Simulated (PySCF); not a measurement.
## Excited-state calculation, with input and output: GaHCl2O

GaHCl2O, computed with ADC(2)/6-31G*, RHF (PySCF 2.14.0).

The run did not end well. The geometry comes from this level: PBE0-D4/def2-TZVP.

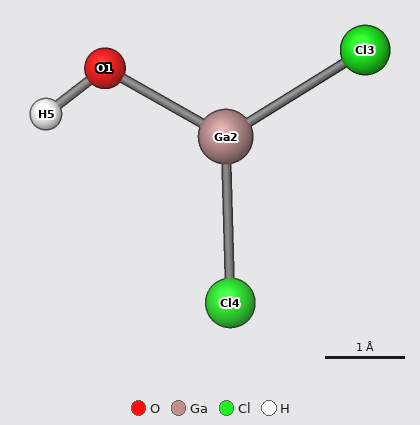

Fig. 1: The structure (ball-and-stick view, seen on its broad side; atoms are numbered from 1 in the order of the input). Sticks mark near contacts.

### Input file (input.py)
```python
from pyscf import gto, adc

molecule = gto.M(
    atom='''
O      0.254500     1.354600     0.245900
Ga     0.118500    -0.394500     0.056800
Cl     1.500000    -1.634900     1.057700
Cl    -1.407900    -1.236300    -1.155800
H     -0.415200     1.837400    -0.246000
''',
    max_memory=40,
    verbose=4,
    basis='6-31g*',
)

mf = molecule.RHF()
mf.max_cycle = 60
mf.conv_tol = 1e-08
mf.direct_scf_tol = 1e-05
mf.kernel()

myadc = adc.ADC(mf, frozen=20)
myadc.method = 'adc(2)'

myadc.method_type = 'ee'
e, vec, osc, x = myadc.kernel(nroots=3)

roots = e * 27.211386
print('root  energy (eV)  strength')
for i, (w, f) in enumerate(zip(roots, osc), 1):
    print('%3d %10.4f %10.5f' % (i, w, f))
```

Machine: 1 thread of Arm Neoverse V1, 24 GiB of memory available, shared host.

Launched with:
```bash
OMP_NUM_THREADS=1 python input.py
```

### Output
```
PySCF version 2.14.0

[INPUT] num. atoms = 5
[INPUT] num. electrons = 74
[INPUT] charge = 0
[INPUT] spin (= nelec alpha-beta = 2S) = 0
[INPUT] symmetry False subgroup None
[INPUT] Mole.unit = angstrom
[INPUT] Symbol           X                Y                Z      unit          X                Y                Z       unit  Magmom
[INPUT]  1 O      0.254500000000   1.354600000000   0.245900000000 AA    0.480935298702   2.559823008336   0.464683654031 Bohr   0.0
[INPUT]  2 Ga     0.118500000000  -0.394500000000   0.056800000000 AA    0.223932545761  -0.745496956141   0.107336443875 Bohr   0.0
[INPUT]  3 Cl     1.500000000000  -1.634900000000   1.057700000000 AA    2.834589186848  -3.089513241051   1.998763321952 Bohr   0.0
[INPUT]  4 Cl    -1.407900000000  -1.236300000000  -1.155800000000 AA   -2.660545410775  -2.336268407800  -2.184145454772 Bohr   0.0
[INPUT]  5 H     -0.415200000000   1.837400000000  -0.246000000000 AA   -0.784614286919   3.472182781276  -0.464872626643 Bohr   0.0

nuclear repulsion = 438.684256422529
number of shells = 36
number of NR pGTOs = 228
number of NR cGTOs = 84
basis = 6-31g*
ecp = {}

******** <class 'pyscf.scf.hf.RHF'> ********
method = RHF
initial guess = minao
damping factor = 0
level_shift factor = 0
DIIS = <class 'pyscf.scf.diis.CDIIS'>
diis_start_cycle = 1
diis_space = 8
diis_damp = 0
SCF conv_tol = 1e-08
SCF conv_tol_grad = None
SCF max_cycles = 60
direct_scf = True
direct_scf_tol = 1e-05
Set gradient conv threshold to 0.0001
Initial guess from minao.
init E= -2917.1739330897
  HOMO = -0.450400168861358  LUMO = -0.0433130888439601  gap/eV = 11.07740
cycle= 1 E= -2917.42299067174  delta_E= -0.249  |g|= 0.619  |ddm|= 2.49
  HOMO = -0.443539729036257  LUMO = 0.0352169281360464  gap/eV = 13.02763
cycle= 2 E= -2917.48279739562  delta_E= -0.0598  |g|= 0.422  |ddm|= 0.978
  HOMO = -0.467950110593521  LUMO = 0.0504007332305196  gap/eV = 14.10504
cycle= 3 E= -2917.51300221265  delta_E= -0.0302  |g|= 0.0465  |ddm|= 0.314
  HOMO = -0.471124246300251  LUMO = 0.0570963172002967  gap/eV = 14.37361
cycle= 4 E= -2917.5138606857  delta_E= -0.000858  |g|= 0.0127  |ddm|= 0.061
  HOMO = -0.469510047868581  LUMO = 0.0569798126563597  gap/eV = 14.32652
cycle= 5 E= -2917.51366820473  delta_E= 0.000192  |g|= 0.00301  |ddm|= 0.0289
  HOMO = -0.469767148632538  LUMO = 0.0569453467405698  gap/eV = 14.33258
cycle= 6 E= -2917.51416272487  delta_E= -0.000495  |g|= 0.00218  |ddm|= 0.00658
  HOMO = -0.469774108321313  LUMO = 0.0572007626452429  gap/eV = 14.33972
cycle= 7 E= -2917.51381970891  delta_E= 0.000343  |g|= 0.00318  |ddm|= 0.00393
  HOMO = -0.469779571727454  LUMO = 0.0571524895676672  gap/eV = 14.33855
cycle= 8 E= -2917.51294046484  delta_E= 0.000879  |g|= 0.00436  |ddm|= 0.00156
  HOMO = -0.469786502728723  LUMO = 0.0572070129655424  gap/eV = 14.34022
cycle= 9 E= -2917.51396783466  delta_E= -0.00103  |g|= 0.00448  |ddm|= 0.000817
  HOMO = -0.469744159603163  LUMO = 0.0570759692376068  gap/eV = 14.33551
cycle= 10 E= -2917.51329141345  delta_E= 0.000676  |g|= 0.00427  |ddm|= 0.00294
  HOMO = -0.469709223614494  LUMO = 0.0569503072501676  gap/eV = 14.33114
[... cycles 11 to 50 left out ...]
cycle= 51 E= -2917.51656120549  delta_E= -0.00044  |g|= 0.00237  |ddm|= 0.00222
  HOMO = -0.469966195768778  LUMO = 0.056828705280707  gap/eV = 14.33482
cycle= 52 E= -2917.51722705771  delta_E= -0.000666  |g|= 0.00228  |ddm|= 0.00148
  HOMO = -0.469955291646889  LUMO = 0.0568837575325669  gap/eV = 14.33602
cycle= 53 E= -2917.51673690694  delta_E= 0.00049  |g|= 0.0024  |ddm|= 0.00168
  HOMO = -0.469949923821389  LUMO = 0.0569371384322932  gap/eV = 14.33733
cycle= 54 E= -2917.51719770025  delta_E= -0.000461  |g|= 0.00256  |ddm|= 0.00168
  HOMO = -0.469900673133384  LUMO = 0.0569360306799367  gap/eV = 14.33596
cycle= 55 E= -2917.51675177928  delta_E= 0.000446  |g|= 0.00226  |ddm|= 0.00617
  HOMO = -0.469885694909752  LUMO = 0.0568726748830599  gap/eV = 14.33383
cycle= 56 E= -2917.51710896761  delta_E= -0.000357  |g|= 0.0021  |ddm|= 0.00122
  HOMO = -0.469902888785263  LUMO = 0.0567950068172172  gap/eV = 14.33218
cycle= 57 E= -2917.51764209718  delta_E= -0.000533  |g|= 0.002  |ddm|= 0.00215
  HOMO = -0.469903236952518  LUMO = 0.0567935427038915  gap/eV = 14.33215
cycle= 58 E= -2917.51751504393  delta_E= 0.000127  |g|= 0.002  |ddm|= 4.12e-05
  HOMO = -0.469928112772143  LUMO = 0.0567946759252718  gap/eV = 14.33286
cycle= 59 E= -2917.51761239698  delta_E= -9.74e-05  |g|= 0.00143  |ddm|= 0.00472
  HOMO = -0.469921336702879  LUMO = 0.0568655841185559  gap/eV = 14.33460
cycle= 60 E= -2917.51833523349  delta_E= -0.000723  |g|= 0.00144  |ddm|= 0.00205
```

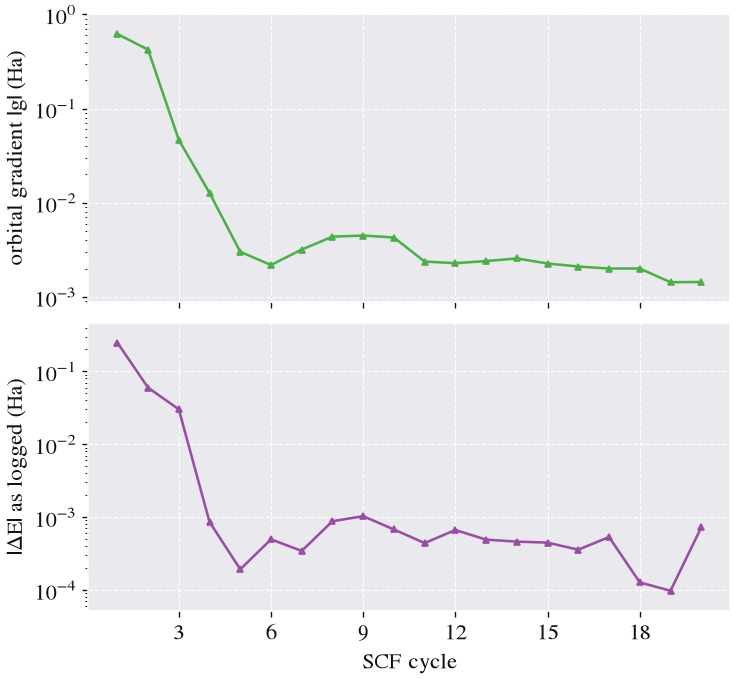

Fig. 2: Convergence of the self-consistent field: orbital gradient |g| and size of the energy change against the SCF cycle. All cycles printed in the log are drawn one after another.

```
SCF not converged.
SCF energy = -2917.51833523349

******** <class 'pyscf.adc.radc.RADC'> ********
******** ADC Orbital Information ********
Number of Frozen Occupied Orbitals: 20
Number of Frozen Virtual Orbitals: 0
Number of Active Occupied Orbitals: 17
Number of Active Virtual Orbitals: 47
*****************************************
Reference correlation energy (doubles): -0.67111938
MP2 correlation energy of reference state (a.u.) = -0.67111938

******** <class 'pyscf.adc.radc_ee.RADCEE'> ********
max_space = 12
max_cycle = 50
conv_tol = 1e-08

*************************************************************
        ADC calculation summary (singlet states only)
*************************************************************
adc(2) root 0  |  Energy (Eh) =   0.2407871805  |  Energy (eV) =   6.55215292  |  Osc. strength = 0.01346918  |  conv = True
adc(2) root 1  |  Energy (Eh) =   0.2598122741  |  Energy (eV) =   7.06985208  |  Osc. strength = 0.01962343  |  conv = False
adc(2) root 2  |  Energy (Eh) =   0.2653382472  |  Energy (eV) =   7.22022147  |  Osc. strength = 0.05533700  |  conv = False

WARN: Davidson iterations for 2 root(s) did not converge!!!

root  energy (eV)  strength
  1     6.5522    0.01347
  2     7.0699    0.01962
  3     7.2202    0.05534
```

### Outcome

- outcome: not converged
- SCF energy: −2917.518335 hartree
- correlation energy: −0.671119 hartree
- basis functions: 84
- HOMO of the SCF reference: −12.79 eV
- LUMO of the SCF reference: 1.55 eV
- lowest excitation: 6.55 eV
- wall time: 2.8 min
- peak memory: 0.3 GiB

### Diagnosis

The run did not converge. Its last values are not results. The SCF reached its limit of 60 cycles.
